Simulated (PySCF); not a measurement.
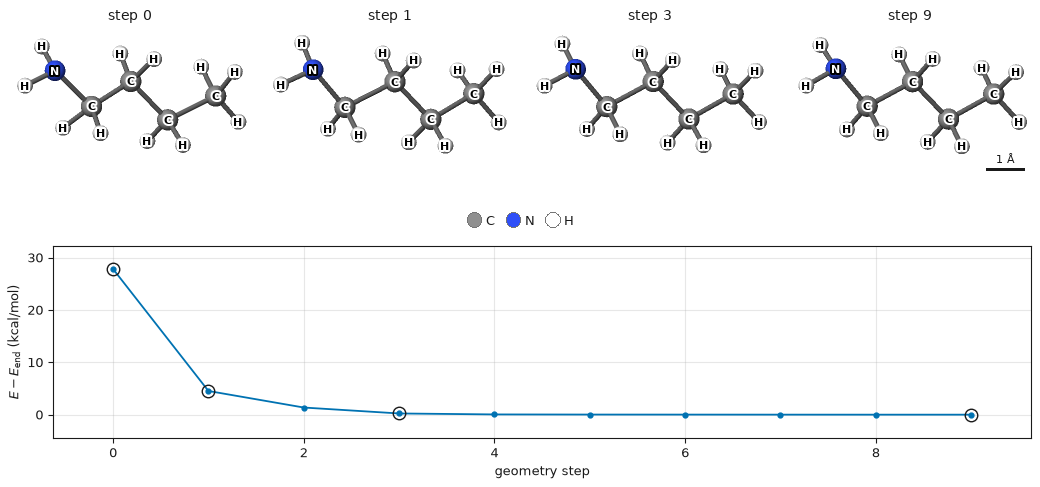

Frames of a relaxation of C$_{4}$H$_{11}$N, marked on the history of the run. Style: ball-and-stick. Shown at a tilt.

The start comes from MMFF94s. Its atoms were then displaced at random by about 0.03 Å.

Computed with PBE0-D3(BJ)/def2-SVP geometry optimisation, gas phase (PySCF 2.14.0, density-fitted response routines). 

### What happens along the run?

The atom that moves furthest after the best rigid fit is a C atom (0.12 Å). Largest moves by element: C 0.12 Å, H 0.12 Å, N 0.06 Å. Near-neighbour distances that change, for instance: C–C 1.374 → 1.519 Å, C–H 1.185 → 1.102 Å, C–H 1.029 → 1.101 Å, C–N 1.509 → 1.450 Å. Bond angles that change, for instance: N–C–H 98.6° → 114.4°, C–C–H 118.5° → 108.7°, C–C–H 117.8° → 108.6°. The energy falls by 27.8 kcal/mol in 9 geometry steps. Cost: 52 s on 1 thread of Arm Neoverse V1, on a shared host. From step 0 to 1: a C atom moves most (0.19 Å), energy −23.3 kcal/mol. From step 1 to 3: an H atom moves most (0.10 Å), energy −4.29 kcal/mol. From step 3 to 9: an H atom moves most (0.08 Å), energy −0.23 kcal/mol.

```csv
step,"E − E(0), kcal/mol"
0,0.00
1,-23.29
2,-26.45
3,-27.58
4,-27.77
5,-27.79
6,-27.80
7,-27.81
8,-27.81
9,-27.81
```
